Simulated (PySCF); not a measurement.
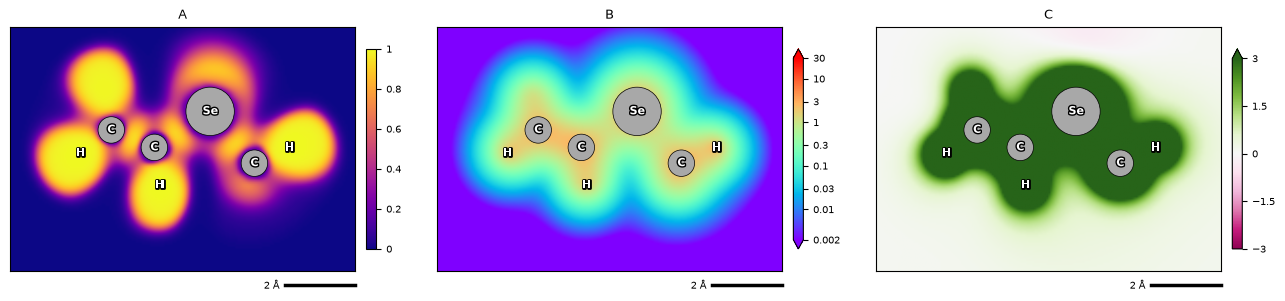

C3H6Se: 3 fields on the plane of atoms C2, Se3 and C4, with unlabelled colour scales. Grey discs cover the atomic cores.

Geometry: PBE0-D3(BJ)/def2-SVP.

Level of theory: B3LYP/def2-SVPD, SCF density, gas phase (PySCF 2.14.0).

> The panels show electron density, electron localisation function and electrostatic potential in some order. Assign them.

Panel A: electron localisation function. Panel B: electron density. Panel C: electrostatic potential (strongly positive close to the atoms and fading to about zero outside). From the grid: C–C (1.33 Å): ρ is about 2.3 e/Å³ halfway; the ELF peaks at about 0.95 between the atoms (a short, multiple covalent bond). C–Se (1.89 Å): ρ at the midpoint is about 1.1 e/Å³; the ELF peaks at about 0.90 between the atoms, as expected for localised, covalent bonding.

The TDDFT B3LYP/def2-SVPD run behind this (10 atoms in its input) took 46 s (wall time) on one thread of Intel Xeon at 2.5 GHz, with a peak memory of 0.7 GiB. The host was shared, so the time is rough.
